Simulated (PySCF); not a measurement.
# isobutyraldehyde (C₄H₈O): runs on many settings

Aim: see how isobutyraldehyde (C₄H₈O) (`CC(C)C=O`) answers to the choice of functional, basis, grid and SCF options.

Programs: PySCF 2.14.0, with density-fitted response routines of our own. Each step states its level of theory. These are calculated values for one molecule, in the gas phase or a continuum, unless marked as measured. Atoms count from 0, in the outputs and in this text.

### 1 Starting geometry

13 atoms, charge 0, multiplicity 1; geometry from: GFN2-xTB.

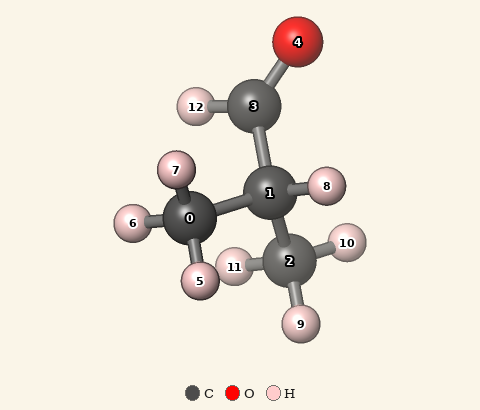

As it starts; carbon dark grey, oxygen red, hydrogen pink, atoms numbered; sticks join atoms by distance.

### 2 NMR shieldings: WP04/pcJ-1 in cyclohexane

The job: settings as JSON, then the geometry in Å.

```
{"job": {"kind": "nmr", "xc": "WP04", "basis": "pcJ-1", "solvent": "cyclohexane", "pop": true, "scf": {"guess": "sap", "conv": 1e-06}}, "charge": 0, "multiplicity": 1}
C      1.321733    -0.455913     0.046593
C      0.012226     0.191518    -0.404804
C     -1.174064    -0.738305    -0.140502
C     -0.200423     1.468738     0.362590
O     -0.342188     2.557862    -0.115363
H      1.481403    -1.386580    -0.492607
H      1.290041    -0.676627     1.111710
H      2.163461     0.204698    -0.147149
H      0.063857     0.428083    -1.471660
H     -1.039949    -1.672681    -0.680113
H     -2.102534    -0.277999    -0.469762
H     -1.254318    -0.960931     0.921606
H     -0.223633     1.318623     1.461732
```

Method: GIAO WP04/pcJ-1 NMR shielding, non-relativistic, IEF-PCM cyclohexane.

Run with:

```console
OMP_NUM_THREADS=1 python probes_run.py task.json out
```

The driver reads the jobs from task.json and runs them one after another.

Standard output:

```text
final grid: 99016 points
cycle   1  E = -225.3538477947  dE =  9.264e+00  |g| = 5.870e+00  |ddm| = 2.186e+01
cycle   2  E = -198.4143518176  dE =  2.694e+01  |g| = 1.105e+01  |ddm| = 2.243e+01
cycle   3  E = -235.2009340369  dE = -3.679e+01  |g| = 3.661e+00  |ddm| = 6.663e+00
cycle   4  E = -237.5438704268  dE = -2.343e+00  |g| = 1.495e+00  |ddm| = 2.755e+00
cycle   5  E = -237.7143793267  dE = -1.705e-01  |g| = 1.346e+00  |ddm| = 1.606e+00
cycle   6  E = -238.0365119875  dE = -3.221e-01  |g| = 3.107e-01  |ddm| = 1.059e+00
cycle   7  E = -238.0568333127  dE = -2.032e-02  |g| = 4.693e-02  |ddm| = 2.770e-01
cycle   8  E = -238.0571960431  dE = -3.627e-04  |g| = 9.296e-03  |ddm| = 3.530e-02
cycle   9  E = -238.0572135505  dE = -1.751e-05  |g| = 3.021e-03  |ddm| = 7.965e-03
cycle  10  E = -238.0572154244  dE = -1.874e-06  |g| = 9.567e-04  |ddm| = 2.536e-03
cycle  11  E = -238.0572156240  dE = -1.996e-07  |g| = 1.905e-04  |ddm| = 7.967e-04
converged SCF energy = -238.0572156240

GIAO shielding tensors (ppm)
atom      isotropic    diamagn.    paramagn.     s11        s22        s33       span
  0 C      158.004     251.203     -93.199    146.102    152.159    175.752     29.650
  1 C      127.540     249.057    -121.517    108.955    121.525    152.140     43.185
  2 C      157.816     251.257     -93.442    144.621    152.916    175.910     31.290
  3 C      -37.759     252.931    -290.691   -139.135    -46.656     72.513    211.648
  4 O     -300.526     402.547    -703.073   -833.498   -408.697    340.617   1174.115
  5 H       30.959      30.682       0.277     27.494     28.998     36.386      8.892
  6 H       30.990      31.141      -0.151     27.514     29.552     35.904      8.390
  7 H       31.004      30.321       0.684     26.743     28.703     37.567     10.824
  8 H       29.906      32.128      -2.222     27.318     28.606     33.795      6.477
  9 H       30.958      30.696       0.262     27.497     28.972     36.406      8.910
 10 H       31.034      30.362       0.672     26.732     28.780     37.590     10.857
 11 H       31.013      31.143      -0.129     27.534     29.597     35.909      8.375
 12 H       22.727      29.586      -6.859     19.791     22.156     26.235      6.444
```

Wall time 19 s (1 thread of Arm Neoverse V1, shared host); peak memory 1 GiB.

No reference compound was run at this level, so shieldings alone are listed. Atoms listed in one row are averaged.

| atoms | environment | σ (ppm) |
| --- | --- | --- |
| C3 | aldehyde carbonyl carbon | -37.8 |
| C1 | sp3 CH α to a carbonyl | 127.5 |
| C0, C2 | methyl carbon | 157.9 |
| H12 | hydrogen on an aldehyde carbonyl carbon | 22.73 |
| H8 | hydrogen on an sp3 CH α to a carbonyl | 29.91 |
| H5, H6, H7, H9, H10, H11 | hydrogen on a methyl carbon | 30.99 |
| O4 | aldehyde oxygen | -300.5 |

The run also stored atomic charges by several schemes (e):

| atoms | Mulliken | IAO | Hirshfeld | ESP fit |
| --- | --- | --- | --- | --- |
| C0, C2 | -0.36 | -0.43 | -0.09 | -0.57 |
| C1 | -0.29 | -0.15 | -0.02 | 0.39 |
| C3 | 0.28 | 0.29 | 0.16 | 0.41 |
| O4 | -0.40 | -0.44 | -0.27 | -0.52 |

IAO charges:

C0 -0.44; C1 -0.15; C2 -0.43; C3 0.29; O4 -0.44; H5 0.16; H6 0.15; H7 0.15; H8 0.16; H9 0.16; H10 0.15; H11 0.15; H12 0.11

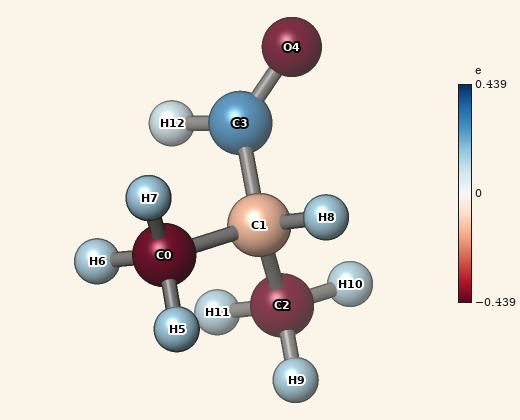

IAO charges, as colours on the atoms.

Mayer bond orders: C0–C1 0.97, C1–C2 0.97, C1–C3 0.94, C3–O4 2.01.

### 3 Excited states and response: PBE0/6-31G

Same as in step 2 but for these lines:

```diff
@@ -1,2 +1,2 @@
-{"job": {"kind": "nmr", "xc": "WP04", "basis": "pcJ-1", "solvent": "cyclohexane", "pop": true, "scf": {"guess": "sap", "conv": 1e-06}}, "charge": 0, "multiplicity": 1}
+{"job": {"kind": "uv", "xc": "PBE0", "basis": "6-31G", "nstates": 1, "ntriplets": 5, "tda": true, "scf": {"damp": 2.0, "max_cycle": 59}}, "charge": 0, "multiplicity": 1}
 C      1.321733    -0.455913     0.046593
```

With the program's defaults for keys left out, this is: TDA PBE0/6-31G, vertical, gas phase, core orbitals frozen in the response.

Standard output:

```text
damping 2.00 in the first 6 cycles
final grid: 99016 points
cycle   1  E = -231.9750904385  dE =  5.953e-01  |g| = 7.739e-01  |ddm| = 3.144e+00
cycle   2  E = -230.8615663198  dE =  1.114e+00  |g| = 2.323e+00  |ddm| = 1.314e+00
cycle   3  E = -221.4199124301  dE =  9.442e+00  |g| = 5.077e+00  |ddm| = 7.916e+00
cycle   4  E = -198.7893058369  dE =  2.263e+01  |g| = 6.067e+00  |ddm| = 1.552e+01
cycle   5  E = -158.2014192056  dE =  4.059e+01  |g| = 6.415e+00  |ddm| = 4.155e+01
cycle   6  E = -194.6619097224  dE = -3.646e+01  |g| = 6.938e+00  |ddm| = 4.906e+01
cycle   7  E = -207.6511722364  dE = -1.299e+01  |g| = 5.501e+00  |ddm| = 2.250e+01
cycle   8  E = -231.8422441090  dE = -2.419e+01  |g| = 8.858e-01  |ddm| = 1.501e+01
cycle   9  E = -231.7806981327  dE =  6.155e-02  |g| = 1.213e+00  |ddm| = 2.507e+00
cycle  10  E = -232.0421125560  dE = -2.614e-01  |g| = 5.326e-01  |ddm| = 1.079e+00
cycle  11  E = -232.0401038601  dE =  2.009e-03  |g| = 5.739e-01  |ddm| = 3.021e-01
cycle  12  E = -232.0899923052  dE = -4.989e-02  |g| = 2.866e-01  |ddm| = 3.831e-01
cycle  13  E = -232.1079640719  dE = -1.797e-02  |g| = 7.313e-02  |ddm| = 2.657e-01
cycle  14  E = -232.1091679078  dE = -1.204e-03  |g| = 9.811e-03  |ddm| = 6.739e-02
cycle  15  E = -232.1091928431  dE = -2.494e-05  |g| = 1.877e-03  |ddm| = 1.273e-02
cycle  16  E = -232.1091938984  dE = -1.055e-06  |g| = 5.316e-04  |ddm| = 3.810e-03
cycle  17  E = -232.1091939605  dE = -6.214e-08  |g| = 2.085e-05  |ddm| = 9.966e-04
cycle  18  E = -232.1091939607  dE = -1.231e-10  |g| = 1.178e-05  |ddm| = 5.455e-05
converged SCF energy = -232.1091939607

Static polarisability (au): isotropic 43.100, principal 39.031 40.694 49.576

Singlet excitations
state   eV       nm        f      main configurations
  1   4.2317    293.0   0.00019   H->L 0.99

Triplet excitations (Tamm-Dancoff, eV): 3.5324 6.0050 7.6227 7.9103 8.1428
```

It took 7.6 s on 1 thread of Arm Neoverse V1, shared host.

Despite a damping factor outside the range 0 to 1, the SCF converged in 18 cycles.

The orbitals next to the gap, with their largest atomic shares:

```csv
orbital,eV,atoms
HOMO−3,-10.71,"O4 31 %, C2 20 %, C3 15 %"
HOMO−2,-9.84,"C1 26 %, H8 20 %, C0 15 %"
HOMO−1,-9.77,"C2 23 %, C1 21 %, C0 20 %"
HOMO,-7.07,"O4 65 %, C1 14 %, H12 12 %"
LUMO,-0.41,"C3 55 %, O4 35 %"
LUMO+1,2.73,"C0 17 %, C2 16 %, H5 10 %"
LUMO+2,3.42,"H12 19 %, H8 19 %, C3 12 %"
```

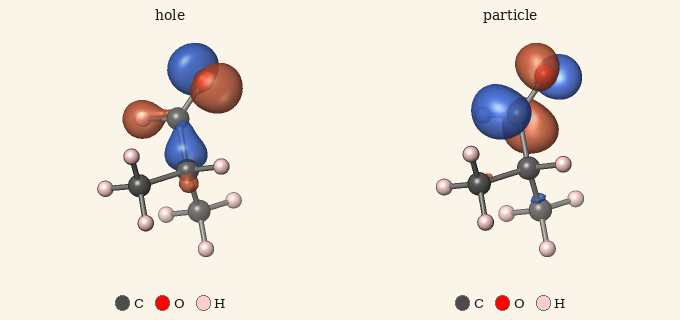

Leading natural transition orbitals of singlet state 1: the electron leaves the hole (left) for the particle orbital (right).

Ground-state properties from the same run:

```
           property  computed
  dipole moment (D)      2.99
polarisability (Å³)      6.39
 HOMO–LUMO gap (eV)      6.66
      −ε(HOMO) (eV)      7.07
```

The fields below are evaluated on a grid from the run's orbitals.

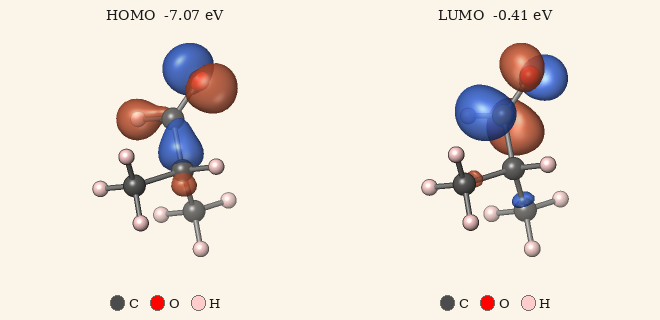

PBE0/6-31G orbitals near the gap, drawn at the value that encloses 70 % of each; the two colours are the two signs.

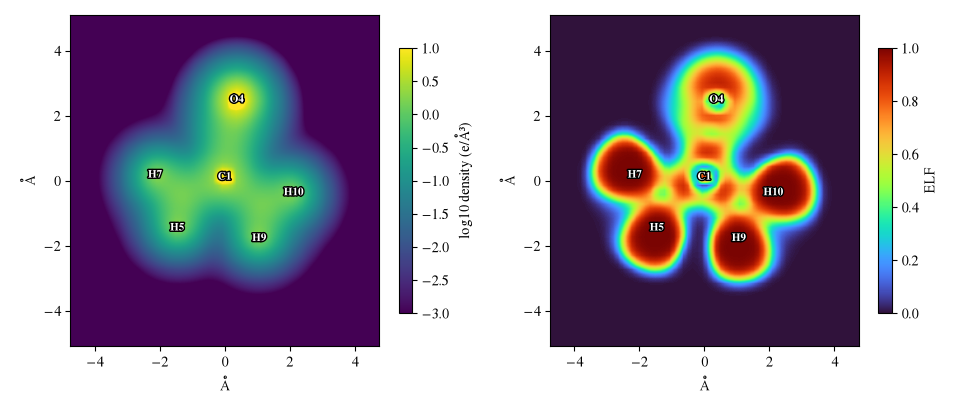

Density (left) and ELF (right) in a plane through or near 6 of the atoms.

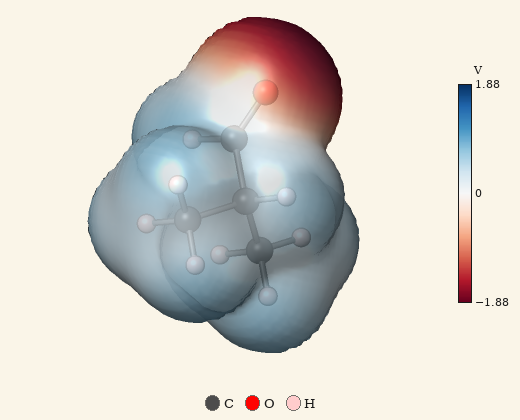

Electrostatic potential on the surface of density 0.002 e/bohr³; red is low, blue high. It runs from -1.88 V near O4 to 0.89 V near H6.

(Continued in part 2 of 3.)
